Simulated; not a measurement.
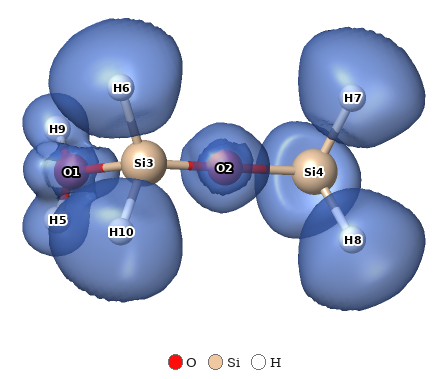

The picture shows: H6O2Si2 (SMILES [OH2+][SiH2]O[SiH2]) (charge +1, doublet). Isosurface of the ELF at 0.8 (blue), seen from one side. Core shells and regions of very low density are left out.

Geometry: B3LYP-D3(BJ)/def2-SVP.

All numbers below come from isolated molecule in a Gaussian basis; Kohn-Sham density functional theory, functional PBE0.

```tsv
atom	x (Å)	y (Å)	z (Å)
O	0.1996	-0.6034	1.7593
O	-0.0476	0.5498	-0.7450
Si	-0.9822	-0.0237	0.4148
Si	0.8776	1.1841	-2.0417
H	0.6281	-0.0013	2.3973
H	-1.6144	-1.3248	0.1499
H	0.5581	0.3491	-3.2330
H	0.4807	2.6129	-2.1807
H	0.6791	-1.4533	1.7263
H	-1.7006	0.9771	1.2178
```

Question: Where are the electrons localised?

Answer: The ELF exceeds this value in four regions around hydrogen nuclei, one lobe on Si, pointing away from the bonds (non-bonding electrons), one region wrapped around O (its lone pairs, merged into a ring or cap) and one joined region spread over several atoms (H, O), in which their bonds and any lone pairs are merged.

Values along some short contacts:
Si–O (1.60 Å): the ELF peaks at about 0.85 between the atoms: a polar covalent bond. O–H (0.98 Å): the ELF climbs to about 1 towards the hydrogen, as it does in any bond to H; a covalent bond by its length.

Timing: the run behind this (10 atoms in its input) needed 6.3 s (wall time) on 2 threads of Intel Xeon 6975P-C (Granite Rapids). The command was `dft run input.yaml --threads 2 --pin off --max-ram 4350MiB --events-out events.jsonl --progress --plain --runs-dir runs`. The host was shared with other jobs. The program was a development build.
